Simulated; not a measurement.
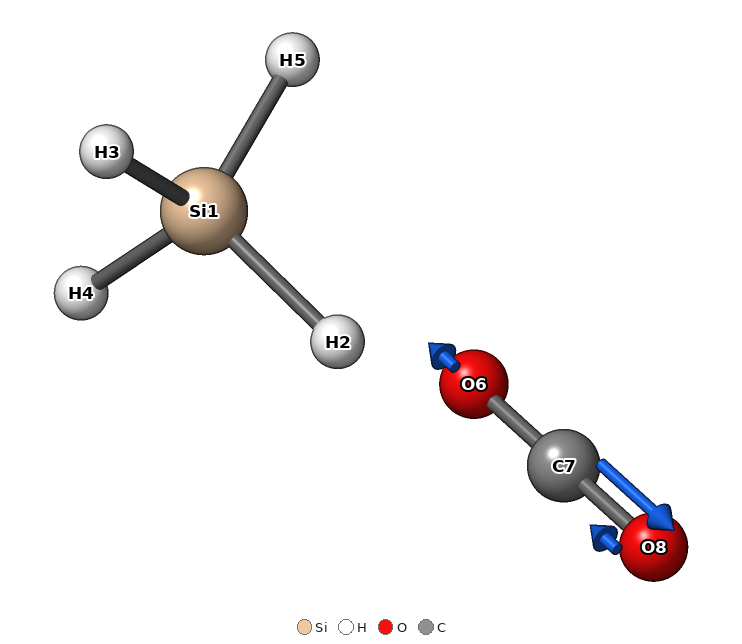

The arrows show one normal mode. Harmonic vibrations computed with RKS PBE0-D4/def2-TZVP at a stationary point of the same level.

Describe the motion.

Answer. Mostly out-of-phase stretching of 2 C–O bonds.

At what wavenumber does it lie?

Answer. 2452 cm⁻¹; it is mode 18 of 18 counted from the lowest.

The PBE0-D4/def2-TZVP vibrational analysis behind this (8 atoms in its input) took 78 s of wall time on 2 threads of Arm Neoverse V1. The host was shared, so the time is rough. The program was a development build.
